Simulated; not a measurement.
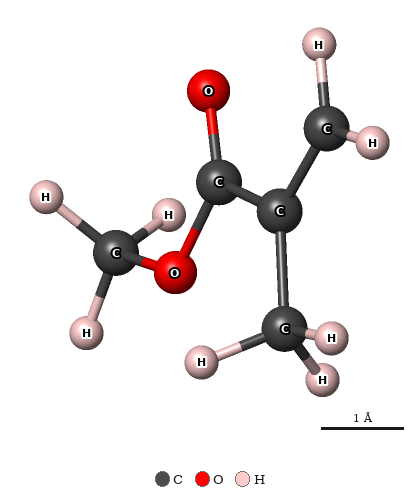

Fig. 1: The structure as given in the input (ball-and-stick view, seen at a tilt).

Run report: C5H8O2, geometry relaxation

- system: C5H8O2
- method: RKS PBE0-D4/def2-TZVP

The input
```yaml
crystal:
  periodic: [false, false, false]
  atoms:
    - { symbol: C, position_ang: [-2.0685946, 0.85213361, 0.61730597] }
    - { symbol: C, position_ang: [-1.18094007, -0.0843228, 0.21880484] }
    - { symbol: C, position_ang: [-1.52873409, -1.52303649, -0.04844144] }
    - { symbol: C, position_ang: [0.24070878, 0.36467111, 0.03687528] }
    - { symbol: O, position_ang: [0.66421814, 1.49323119, 0.21836966] }
    - { symbol: O, position_ang: [1.03257126, -0.66693287, -0.36703825] }
    - { symbol: C, position_ang: [2.40896486, -0.33403143, -0.56689853] }
    - { symbol: H, position_ang: [-3.13030387, 0.60598331, 0.7738445] }
    - { symbol: H, position_ang: [-1.73319828, 1.88603227, 0.79171243] }
    - { symbol: H, position_ang: [-2.6055468, -1.71263053, 0.12400341] }
    - { symbol: H, position_ang: [-1.27982536, -1.80600511, -1.09201625] }
    - { symbol: H, position_ang: [-0.93901187, -2.2027839, 0.60054324] }
    - { symbol: H, position_ang: [2.86391542, 0.04861705, 0.36962883] }
    - { symbol: H, position_ang: [2.51797559, 0.45002322, -1.34399786] }
    - { symbol: H, position_ang: [2.90901089, -1.26604862, -0.88631582] }
basis:
  gaussian: { orbitals: def2-TZVP }
hamiltonian:
  xc: pbe0
  dispersion: d4
relax:
  f_tol: 0.004
  max_steps: 150
```

Machine: 4 threads of Arm Neoverse V1, 24 GiB of memory available, shared host.

Launch command:
```bash
dft run input.yaml --threads 4 --pin off --max-ram 10240MiB --backend cpu --events-out ev --progress --plain --runs-dir out
```

The program's output
```
The last accepted step is kept in [file] (removed where the run ends without a failure and the disk answers)
Engine: dft, aarch64-unknown-linux-gnu
Functional definition: PBE0
  parameter a = 0.25
  parameter kappa = 0.804
  parameter beta = 0.06672455060314922
  exchange = (1 - a)*pbe_x(kappa = kappa, mu = beta*pi^2/3) + a*exact_x
  correlation = pbe_c(beta = beta)
1554 factors; their error is unknown
mean field evaluation 1: about -9392.1400 eV, gradient 7.0e1 eV
mean field evaluation 2: about -9388.5203 eV, gradient 8.3e1 eV
mean field evaluation 4: about -9402.0016 eV, gradient 5.0e0 eV
mean field evaluation 8: about -9402.0463 eV, gradient 1.8e-1 eV
mean field evaluation 16: about -9402.0457 eV, gradient 8.1e-3 eV
mean field -9402.04573113 eV, -345.5188076835 hartree, gradient 7.1e-6 eV, S^2 0.000000; 0 other end points of the search recorded, 0 dependent functions left out
the calculation of the forces begins
reference -9402.04576495 eV, -345.5188089265 hartree; 27, 27 occupied and 238, 238 virtual orbitals, 1554 factors
relax step   1: F+E_penalty+E_count = -9402.30499760 eV  Δ(F+E_penalty+E_count) = +0.000e0 eV  max|allowed force component| = 1.339e0 eV/Å  Δτ_max = 0.0000 Å  (33 SCF iters, accepted)
these checks for a lower state are left out or cut short: starts, cluster_reference, orbital_swaps, neighbouring_geometries, increment
1554 factors; their error is unknown
mean field -9402.12041934 eV, -345.5215524248 hartree, gradient 1.2e-5 eV, S^2 0.000000; 0 other end points of the search recorded, 0 dependent functions left out
the calculation of the forces begins
reference -9402.12045289 eV, -345.5215536574 hartree; 27, 27 occupied and 238, 238 virtual orbitals, 1554 factors
relax step   2: F+E_penalty+E_count = -9402.38138143 eV  Δ(F+E_penalty+E_count) = -7.638e-2 eV  max|allowed force component| = 2.933e-1 eV/Å  Δτ_max = 0.0361 Å  (34 SCF iters, accepted)
these checks for a lower state are left out or cut short: starts, cluster_reference, orbital_swaps, neighbouring_geometries, increment
1554 factors; their error is unknown
mean field evaluation 32: about -9402.1251 eV, gradient 5.9e-1 eV
mean field -9402.12559357 eV, -345.5217425739 hartree, gradient 1.2e-5 eV, S^2 0.000000; 0 other end points of the search recorded, 0 dependent functions left out
the calculation of the forces begins
reference -9402.12562700 eV, -345.5217438025 hartree; 27, 27 occupied and 238, 238 virtual orbitals, 1554 factors
relax step   3: F+E_penalty+E_count = -9402.38705664 eV  Δ(F+E_penalty+E_count) = -5.675e-3 eV  max|allowed force component| = 1.205e-1 eV/Å  Δτ_max = 0.0108 Å  (35 SCF iters, accepted)
these checks for a lower state are left out or cut short: starts, cluster_reference, orbital_swaps, neighbouring_geometries, increment
1554 factors; their error is unknown
mean field -9402.12566134 eV, -345.5217450645 hartree, gradient 1.2e-5 eV, S^2 0.000000; 0 other end points of the search recorded, 0 dependent functions left out
the calculation of the forces begins
reference -9402.12569477 eV, -345.5217462932 hartree; 27, 27 occupied and 238, 238 virtual orbitals, 1554 factors
relax step   4: F+E_penalty+E_count = -9402.38712348 eV  Δ(F+E_penalty+E_count) = -6.684e-5 eV  max|allowed force component| = 5.954e-2 eV/Å  Δτ_max = 0.0034 Å  (34 SCF iters, accepted)
these checks for a lower state are left out or cut short: starts, cluster_reference, orbital_swaps, neighbouring_geometries, increment
1554 factors; their error is unknown
mean field -9402.12579492 eV, -345.5217499735 hartree, gradient 1.2e-5 eV, S^2 0.000000; 0 other end points of the search recorded, 0 dependent functions left out
the calculation of the forces begins
reference -9402.12582836 eV, -345.5217512023 hartree; 27, 27 occupied and 238, 238 virtual orbitals, 1554 factors
relax step   5: F+E_penalty+E_count = -9402.38724349 eV  Δ(F+E_penalty+E_count) = -1.200e-4 eV  max|allowed force component| = 1.428e-2 eV/Å  Δτ_max = 0.0023 Å  (36 SCF iters, accepted)
these checks for a lower state are left out or cut short: starts, cluster_reference, orbital_swaps, neighbouring_geometries, increment
1554 factors; their error is unknown
mean field -9402.12581660 eV, -345.5217507703 hartree, gradient 1.2e-5 eV, S^2 0.000000; 0 other end points of the search recorded, 0 dependent functions left out
the calculation of the forces begins
reference -9402.12585004 eV, -345.5217519991 hartree; 27, 27 occupied and 238, 238 virtual orbitals, 1554 factors
relax step   6: F+E_penalty+E_count = -9402.38725277 eV  Δ(F+E_penalty+E_count) = -9.284e-6 eV  max|allowed force component| = 6.203e-3 eV/Å  Δτ_max = 0.0006 Å  (35 SCF iters, accepted)
these checks for a lower state are left out or cut short: starts, cluster_reference, orbital_swaps, neighbouring_geometries, increment
1554 factors; their error is unknown
mean field evaluation 64: about -9402.1258 eV, gradient 1.2e-5 eV
mean field -9402.12582402 eV, -345.5217510430 hartree, gradient 1.2e-5 eV, S^2 0.000000; 0 other end points of the search recorded, 0 dependent functions left out
the calculation of the forces begins
reference -9402.12585746 eV, -345.5217522718 hartree; 27, 27 occupied and 238, 238 virtual orbitals, 1554 factors
relax step   7: F+E_penalty+E_count = -9402.38725413 eV  Δ(F+E_penalty+E_count) = -1.355e-6 eV  max|allowed force component| = 1.885e-3 eV/Å  Δτ_max = 0.0003 Å  (36 SCF iters, accepted)
```

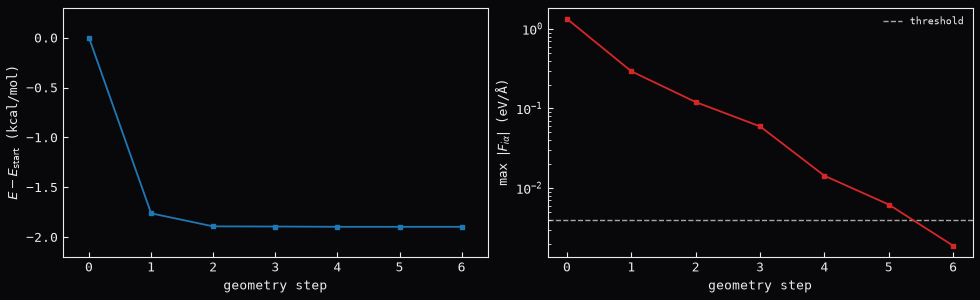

Fig. 2: Progress of the relaxation, step by step (the first geometry is step 0 here and step 1 in the log).

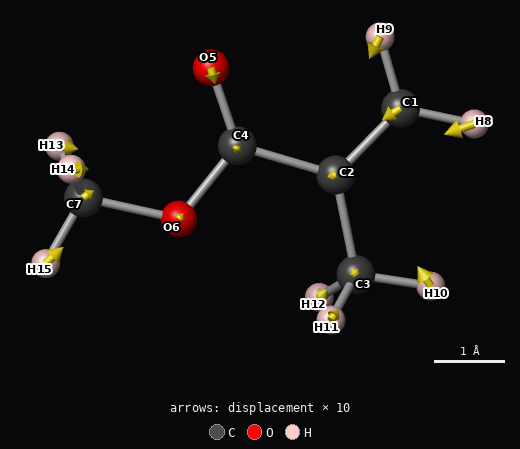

Fig. 3: The starting structure with the displacements as yellow arrows, magnified 10 times (ball-and-stick view, seen at a tilt). The two geometries are laid on each other by the best rigid fit. Over 6 geometry steps the energy falls by 1.90 kcal/mol. Largest force component: 1.3 eV/Å at the start, 0.0019 eV/Å at the end. H8 moves most after the best rigid fit: 0.047 Å. Largest moves by element: H 0.047 Å, C 0.032 Å, O 0.025 Å. Among the contacts that change: C1–C2 1.350 → 1.330 Å, C4–O6 1.362 → 1.341 Å, C1–H8 1.101 → 1.084 Å, C7–H15 1.105 → 1.088 Å. (Atoms are counted from 1 in the order of the input.)

```
1554 factors; their error is unknown
mean field -9402.12582402 eV, -345.5217510430 hartree, gradient 1.2e-5 eV, S^2 0.000000; 1 other end points of the search recorded, 0 dependent functions left out
the calculation of the forces begins
reference -9402.12585746 eV, -345.5217522718 hartree; 27, 27 occupied and 238, 238 virtual orbitals, 1554 factors
Total energy: -9402.38728756 eV, -345.5313596509 hartree
Atom 0 at    -2.042411     0.835355     0.608135 Å, force     0.000735     0.000538    -0.000240 eV/Å
Atom 1 at    -1.169162    -0.087207     0.215527 Å, force    -0.001035    -0.000113    -0.000233 eV/Å
Atom 2 at    -1.522404    -1.514514    -0.047823 Å, force    -0.000166    -0.000195     0.000161 eV/Å
Atom 3 at     0.243441     0.354272     0.033731 Å, force     0.001885     0.001608     0.000399 eV/Å
Atom 4 at     0.657280     1.470133     0.213028 Å, force    -0.001045    -0.000086    -0.000226 eV/Å
Atom 5 at     1.026437    -0.659542    -0.363658 Å, force    -0.000472    -0.001731    -0.000043 eV/Å
Atom 6 at     2.394174    -0.323922    -0.561255 Å, force     0.000495     0.000409    -0.000099 eV/Å
Atom 7 at    -3.087159     0.591366     0.761838 Å, force     0.000156    -0.000355    -0.000014 eV/Å
Atom 8 at    -1.718766     1.854281     0.781610 Å, force    -0.000354    -0.000158     0.000277 eV/Å
Atom 9 at    -2.585310    -1.683536     0.127293 Å, force     0.000127     0.000041    -0.000037 eV/Å
Atom 10 at    -1.288338    -1.794956    -1.077536 Å, force    -0.000002     0.000127     0.000108 eV/Å
Atom 11 at    -0.950339    -2.187247     0.595546 Å, force    -0.000058    -0.000003    -0.000124 eV/Å
Atom 12 at     2.835743     0.047883     0.364465 Å, force    -0.000052    -0.000148    -0.000074 eV/Å
Atom 13 at     2.493635     0.445157    -1.328604 Å, force    -0.000050    -0.000085     0.000144 eV/Å
Atom 14 at     2.884389    -1.242624    -0.875915 Å, force    -0.000163     0.000150     0.000002 eV/Å
Dipole moment:    -0.043004    -0.394208    -0.084217 e Å
```

Trajectory as extended XYZ (Å, eV, eV/Å), 7 frames, from step=1 to step=7
```
15
Properties=species:S:1:pos:R:3:forces:R:3 step=1 energy=-9402.30500
C    -2.0686    0.8521    0.6173    0.4406  -0.3881  -0.1801
C    -1.1809   -0.0843    0.2188   -0.4647   0.5920   0.2291
C    -1.5287   -1.5230   -0.0484    0.0211  -0.2528  -0.0639
C     0.2407    0.3647    0.0369    0.5701   0.5247   0.0158
O     0.6642    1.4932    0.2184   -0.4869  -1.3385  -0.2213
O     1.0326   -0.6669   -0.3670   -0.1524   0.6958   0.1937
C     2.4090   -0.3340   -0.5669    0.2848   0.1850  -0.0142
H    -3.1303    0.6060    0.7738    0.5799   0.1167  -0.0895
H    -1.7332    1.8860    0.7917   -0.1933  -0.5714  -0.0942
H    -2.6055   -1.7126    0.1240    0.5275   0.1384  -0.0738
H    -1.2798   -1.8060   -1.0920   -0.1449   0.1615   0.4986
H    -0.9390   -2.2028    0.6005   -0.3026   0.3453  -0.2887
H     2.8639    0.0486    0.3696   -0.2759  -0.2353  -0.4639
H     2.5180    0.4500   -1.3440   -0.1049  -0.4334   0.3842
H     2.9090   -1.2660   -0.8863   -0.2983   0.4602   0.1683
15
Properties=species:S:1:pos:R:3:forces:R:3 step=2 energy=-9402.38138
C    -2.0481    0.8394    0.6098    0.0906  -0.0769  -0.0334
C    -1.1725   -0.0868    0.2163   -0.1006   0.1384   0.0574
C    -1.5238   -1.5168   -0.0479    0.0050  -0.0803  -0.0214
C     0.2415    0.3579    0.0359    0.1870  -0.0941  -0.0720
O     0.6595    1.4742    0.2144   -0.0918  -0.2210  -0.0295
O     1.0275   -0.6642   -0.3652   -0.0899   0.2933   0.0915
C     2.3967   -0.3256   -0.5625    0.0747   0.0322  -0.0076
H    -3.0972    0.5954    0.7642    0.1474   0.0403  -0.0215
H    -1.7177    1.8609    0.7832   -0.0672  -0.1440  -0.0215
H    -2.5906   -1.6901    0.1263    0.1449   0.0305  -0.0220
H    -1.2854   -1.7978   -1.0815   -0.0406   0.0433   0.1481
H    -0.9473   -2.1912    0.5979   -0.0879   0.0992  -0.0886
H     2.8410    0.0490    0.3670   -0.0769  -0.0659  -0.1408
H     2.4974    0.4479   -1.3327   -0.0253  -0.1259   0.1166
H     2.8902   -1.2474   -0.8786   -0.0695   0.1310   0.0448
15
Properties=species:S:1:pos:R:3:forces:R:3 step=3 energy=-9402.38706
C    -2.0424    0.8352    0.6092    0.0069  -0.0008  -0.0137
C    -1.1696   -0.0874    0.2160   -0.0010   0.0119  -0.0081
C    -1.5220   -1.5145   -0.0479   -0.0009   0.0040   0.0036
C     0.2422    0.3555    0.0331    0.0489  -0.1205  -0.0069
O     0.6585    1.4694    0.2134   -0.0036   0.0458  -0.0005
O     1.0257   -0.6612   -0.3643   -0.0318   0.0690   0.0141
C     2.3932   -0.3239   -0.5610   -0.0063  -0.0128  -0.0024
H    -3.0872    0.5921    0.7620   -0.0084   0.0002   0.0073
H    -1.7169    1.8537    0.7804   -0.0065   0.0096   0.0083
H    -2.5846   -1.6841    0.1273   -0.0066  -0.0010   0.0012
H    -1.2879   -1.7942   -1.0775    0.0012  -0.0017  -0.0088
H    -0.9495   -2.1869    0.5948    0.0040  -0.0064   0.0057
H     2.8342    0.0485    0.3645    0.0017   0.0028   0.0089
H     2.4928    0.4448   -1.3284   -0.0007   0.0063  -0.0064
H     2.8847   -1.2419   -0.8751    0.0031  -0.0065  -0.0023
15
Properties=species:S:1:pos:R:3:forces:R:3 step=4 energy=-9402.38712
C    -2.0428    0.8359    0.6058    0.0103  -0.0064   0.0261
C    -1.1695   -0.0871    0.2147    0.0022   0.0029   0.0145
C    -1.5221   -1.5145   -0.0478   -0.0021   0.0032  -0.0025
C     0.2434    0.3541    0.0358    0.0123  -0.0331  -0.0595
O     0.6580    1.4698    0.2126   -0.0017   0.0154   0.0217
O     1.0260   -0.6603   -0.3635   -0.0101   0.0185   0.0205
C     2.3934   -0.3238   -0.5614    0.0004  -0.0063  -0.0007
H    -3.0869    0.5916    0.7624   -0.0084   0.0025  -0.0108
H    -1.7173    1.8535    0.7826   -0.0053   0.0083  -0.0073
H    -2.5851   -1.6834    0.1261   -0.0052  -0.0015   0.0006
H    -1.2867   -1.7956   -1.0769    0.0008  -0.0026  -0.0057
H    -0.9508   -2.1866    0.5967    0.0032  -0.0031   0.0036
H     2.8351    0.0476    0.3642    0.0025   0.0022   0.0045
H     2.4923    0.4456   -1.3283   -0.0006   0.0046  -0.0038
H     2.8841   -1.2418   -0.8767    0.0018  -0.0046  -0.0014
15
Properties=species:S:1:pos:R:3:forces:R:3 step=5 energy=-9402.38724
C    -2.0424    0.8354    0.6080    0.0042  -0.0002  -0.0021
C    -1.1692   -0.0873    0.2155   -0.0022   0.0052   0.0057
C    -1.5222   -1.5146   -0.0478   -0.0013   0.0004   0.0000
C     0.2433    0.3543    0.0344    0.0115  -0.0107  -0.0143
O     0.6579    1.4699    0.2132   -0.0067   0.0030   0.0053
O     1.0261   -0.6599   -0.3637   -0.0042   0.0056   0.0056
C     2.3937   -0.3238   -0.5613    0.0033  -0.0024  -0.0015
H    -3.0872    0.5918    0.7614   -0.0014  -0.0002   0.0004
H    -1.7181    1.8541    0.7814   -0.0026   0.0013   0.0013
H    -2.5851   -1.6836    0.1271   -0.0014  -0.0008   0.0001
H    -1.2878   -1.7950   -1.0774    0.0002  -0.0006  -0.0015
H    -0.9502   -2.1872    0.5957    0.0006  -0.0011   0.0008
H     2.8353    0.0478    0.3644    0.0002   0.0006   0.0010
H     2.4929    0.4454   -1.3285   -0.0002   0.0011  -0.0005
H     2.8842   -1.2422   -0.8762   -0.0002  -0.0011  -0.0003
15
Properties=species:S:1:pos:R:3:forces:R:3 step=6 energy=-9402.38725
C    -2.0424    0.8354    0.6081    0.0024   0.0001  -0.0006
C    -1.1692   -0.0873    0.2155   -0.0024   0.0023   0.0004
C    -1.5223   -1.5146   -0.0478   -0.0008  -0.0001  -0.0001
C     0.2433    0.3543    0.0337    0.0062  -0.0018  -0.0003
O     0.6575    1.4700    0.2131   -0.0038   0.0014   0.0004
O     1.0263   -0.6596   -0.3637   -0.0013  -0.0010   0.0003
C     2.3940   -0.3239   -0.5612    0.0018  -0.0001  -0.0007
H    -3.0872    0.5916    0.7617    0.0001  -0.0005   0.0003
H    -1.7185    1.8542    0.7817   -0.0013   0.0001   0.0001
H    -2.5852   -1.6836    0.1273   -0.0001  -0.0002   0.0000
H    -1.2882   -1.7950   -1.0775    0.0000  -0.0001  -0.0002
H    -0.9503   -2.1872    0.5956    0.0000  -0.0001   0.0000
H     2.8355    0.0480    0.3645   -0.0002   0.0000   0.0001
H     2.4935    0.4452   -1.3286   -0.0001   0.0001   0.0002
H     2.8844   -1.2425   -0.8759   -0.0005  -0.0001   0.0000
15
Properties=species:S:1:pos:R:3:forces:R:3 step=7 energy=-9402.38725
C    -2.0424    0.8354    0.6081    0.0007   0.0005  -0.0002
C    -1.1692   -0.0872    0.2155   -0.0010  -0.0001  -0.0002
C    -1.5224   -1.5145   -0.0478   -0.0002  -0.0002   0.0002
C     0.2434    0.3543    0.0337    0.0019   0.0016   0.0004
O     0.6573    1.4701    0.2130   -0.0010  -0.0001  -0.0002
O     1.0264   -0.6595   -0.3637   -0.0005  -0.0017   0.0000
C     2.3942   -0.3239   -0.5613    0.0005   0.0004  -0.0001
H    -3.0872    0.5914    0.7618    0.0002  -0.0004   0.0000
H    -1.7188    1.8543    0.7816   -0.0004  -0.0002   0.0003
H    -2.5853   -1.6835    0.1273    0.0001   0.0000   0.0000
H    -1.2883   -1.7950   -1.0775    0.0000   0.0001   0.0001
H    -0.9503   -2.1872    0.5955   -0.0001   0.0000  -0.0001
H     2.8357    0.0479    0.3645   -0.0001  -0.0001  -0.0001
H     2.4936    0.4452   -1.3286   -0.0001  -0.0001   0.0001
H     2.8844   -1.2426   -0.8759   -0.0002   0.0001   0.0000
```

Summary

```json
{"quantity": "outcome", "value": "converged"}
{"quantity": "total energy", "value": "−9402.3873 eV"}
{"quantity": "mean-field energy", "value": "−9402.1259 eV"}
{"quantity": "SCF solution under orbital rotations", "value": "stable"}
{"quantity": "largest force (length of the vector) at the end", "value": "0.003 eV/Å"}
{"quantity": "wall time", "value": "49 s (CPU time 3.1 min)"}
{"quantity": "peak memory", "value": "0.84 GiB"}
```
